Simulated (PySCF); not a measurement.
C2H6AlFN2 (SMILES [F][Al]1[NH]CC[NH]1)

The calculation's input:

```
{"job": {"kind": "uv", "xc": "B3LYP", "basis": "def2-SVPD", "nstates": 8, "ntriplets": 3}, "charge": 0, "multiplicity": 1}
F      2.480815     2.141489    -0.516807
Al     1.251947     1.080676    -0.261908
N     -0.483390     1.333483     0.009217
C     -1.121702     0.023001    -0.049107
C     -0.099200    -1.077460     0.298759
N      1.228002    -0.690991    -0.167190
H     -1.146974     2.091825    -0.011735
H     -1.956186    -0.034046     0.659081
H     -1.519444    -0.171167    -1.053500
H     -0.100976    -1.227252     1.386052
H     -0.417077    -2.015533    -0.170256
H      1.885381    -1.454710    -0.148634
```

Run with:

```sh
OMP_NUM_THREADS=1 python probes_run.py task.json out
```

Geometry: GFN2-xTB.

Computed with PySCF, B3LYP/def2-SVPD, SCF density, gas phase.

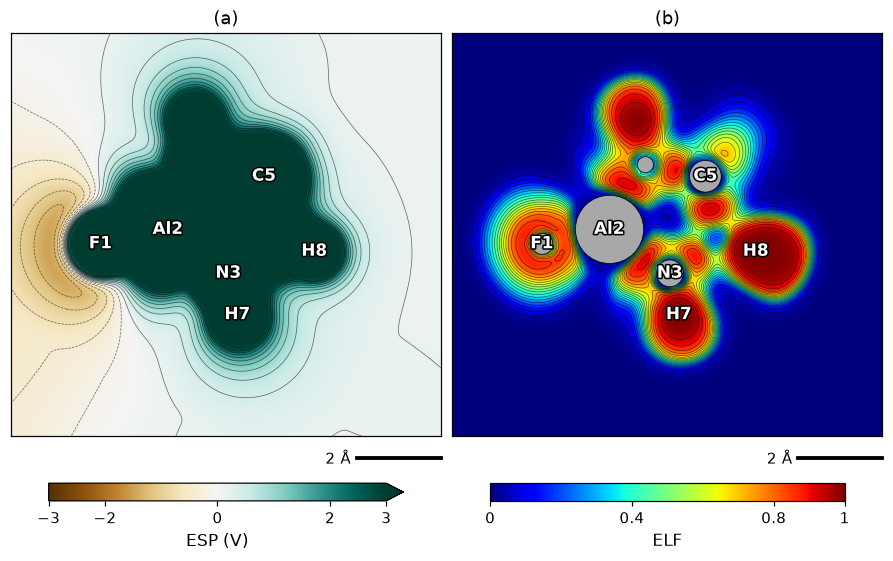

Figure 1. (a) electrostatic potential; (b) electron localisation function on the plane of atoms Al2, N3 and H7. Grey discs cover the atomic cores in the ELF map.

Read the bonding off the picture.

- Atoms in the plane: F, Al, N, C and H.
- Al–F (1.64 Å): the ELF peaks at about 0.85 in the valence shell of F, 0.5 Å from its nucleus, and is about 0.25 at the midpoint.
- Al–N (1.77 Å): the ELF peaks at about 0.90 in the valence shell of N, 0.7 Å from its nucleus, and is about 0.60 at the midpoint.
- N–H (1.01 Å): the ELF climbs to about 1 towards the hydrogen, as it does in any bond to H: an ordinary covalent bond to hydrogen.
- The ELF also peaks beside F1, away from the bonds: lone-pair regions.
- In this plane, outside the dense part of the molecule, the potential is most negative (−1.5 V) near F1.

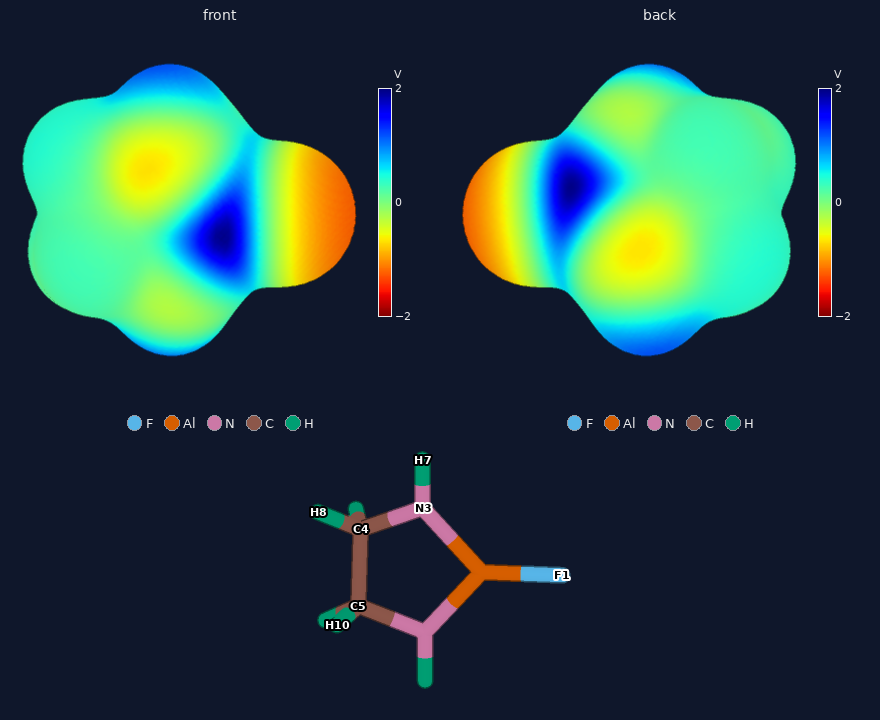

Figure 2. The electrostatic potential painted on the density surface at 0.001 e/bohr³, seen from the front and from behind; the colour scale runs from red (negative) to blue (positive). The bare structure is drawn below in the same view.

Where is the surface potential most negative and most positive?

The most negative region (about −1.2 V, or −28 kcal/mol for a unit charge) lies over F1, the most positive (about +1.9 V, or +44 kcal/mol for a unit charge) over Al2.

What dipole moment does the calculation give?

Its dipole moment is 1.87 D.

Time and hardware: the TDDFT B3LYP/def2-SVPD run behind this (12 atoms in its input) took 41 s of wall time on one thread of Arm Neoverse N1, with a peak memory of 0.71 GiB. The host was shared, so the time is rough.
